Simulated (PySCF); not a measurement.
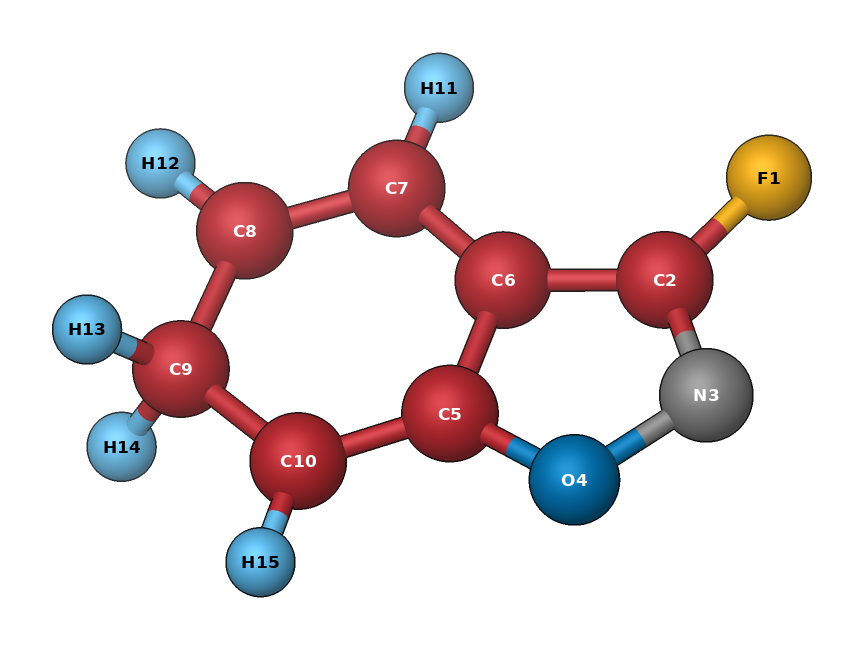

Charge 0, doublet. Computed geometry: GFN2-xTB optimisation. No frequency run is at hand to confirm it as a minimum. Method: UKS B3LYP, pcH-1 on C F H N O, non-relativistic (PySCF 2.14.0). Fermi-contact and spin-dipolar terms alone, no spin-orbit part.

**Which nucleus has the largest dipolar (anisotropic) hyperfine coupling?**

13C at C10: principal values −42.5, −41.3, 83.8 MHz.

List the isotropic and dipolar parts for the nuclei with the largest dipolar parts, one of each equivalent set.

```json
{"atom": "C10", "isotope": "13C", "a_iso (MHz)": "44.6", "dipolar part (MHz)": "−42.5, −41.3, 83.8"}
{"atom": "C6", "isotope": "13C", "a_iso (MHz)": "34.1", "dipolar part (MHz)": "−28.4, −27.2, 55.7"}
{"atom": "F1", "isotope": "19F", "a_iso (MHz)": "−22.4", "dipolar part (MHz)": "−50.8, 19.5, 31.3"}
{"atom": "C8", "isotope": "13C", "a_iso (MHz)": "21.3", "dipolar part (MHz)": "−19.3, −17.6, 36.9"}
{"atom": "N3", "isotope": "14N", "a_iso (MHz)": "12.5", "dipolar part (MHz)": "−14.2, −13.7, 27.9"}
{"atom": "C5", "isotope": "13C", "a_iso (MHz)": "−39.3", "dipolar part (MHz)": "−22.6, 9.0, 13.6"}
{"atom": "H15", "isotope": "1H", "a_iso (MHz)": "−33.9", "dipolar part (MHz)": "−19.3, −1.2, 20.6"}
{"atom": "C2", "isotope": "13C", "a_iso (MHz)": "−29.4", "dipolar part (MHz)": "−19.5, 9.0, 10.5"}
```

The PySCF run behind this (15 atoms in its input) took 96 s on one thread of Arm Neoverse V2, with a peak memory of 0.96 GiB. The host was shared with other jobs, which can slow a run.
